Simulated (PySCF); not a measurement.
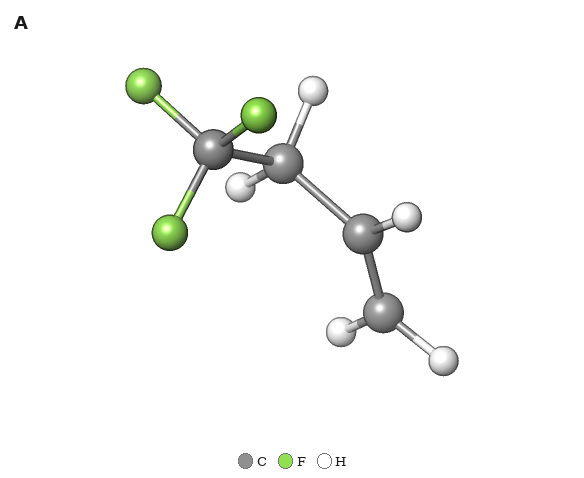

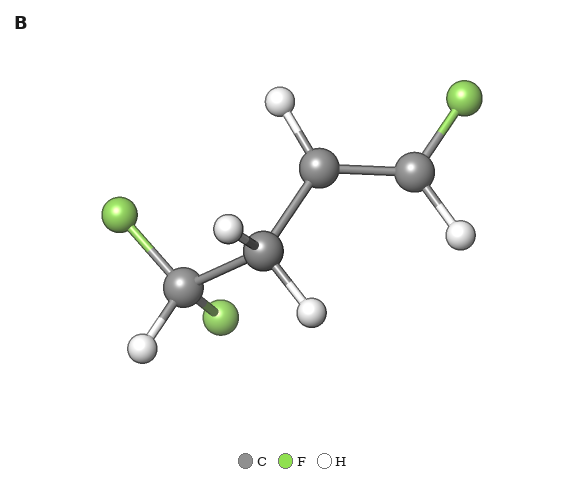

2 stationary structures of one formula. Geometries: PBE0-D3(BJ)/def2-SVP. Electronic energies: PBE0-D3(BJ)/def2-SVP (PySCF 2.14.0), without zero-point energy. No frequency run is at hand to confirm each as a minimum. Each is one conformer, not always the lowest.

### How are they related?

They are constitutional isomers of C4H5F3: A `C=CCC(F)(F)F`, B `F/C=C/CC(F)F`.

### Rank them by energy, lowest first.

A is lowest; B lies 14.9 kcal/mol above it.

Cost: two timed runs behind this (PBE0-D3(BJ)/def2-SVP geometry optimisation; inputs of 12 atoms) took 44 s of wall time each, on one thread of Arm Neoverse V1 or Arm Neoverse V2. The hosts were shared with other jobs.
